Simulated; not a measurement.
# Screening of a field by ZnO (10-10), 6 units

ZnO (10-10), 6 units in a weak electric field along the normal (PBE in the unnamed code), with the atoms held in place. The curve is the change of the local field over that of the applied one, averaged over planes and then over 2.8 Å along z; ticks mark the 12 atomic layers.

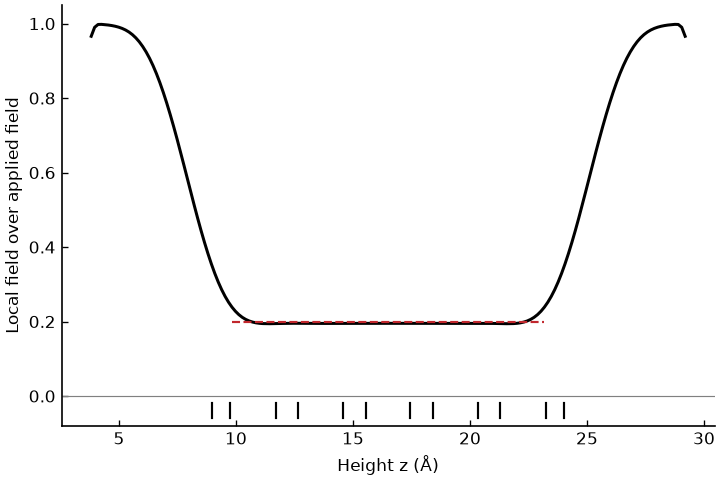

At the edges of the plot the field comes close to the applied one. In the middle it averages 0.20 of the applied field (dashed), whose inverse, about 5.0, is a rough figure for the permittivity of the interior across the layers, from the electrons alone since the atoms are held. The sheet is a model: the run doesn't tell whether it can be made.

Values given without a source come from calculations.

Measured cost of this study's runs, whether or not they are used above (unnamed code, SCF, PBE, ZnO, 24 atoms, k-mesh 8×6×1, cutoff 420 eV): 2 runs, 99 s to 1.7 min each, on 4 threads of Intel Xeon Platinum 8259CL at 2.50GHz (Skylake/Cascade Lake), shared host.
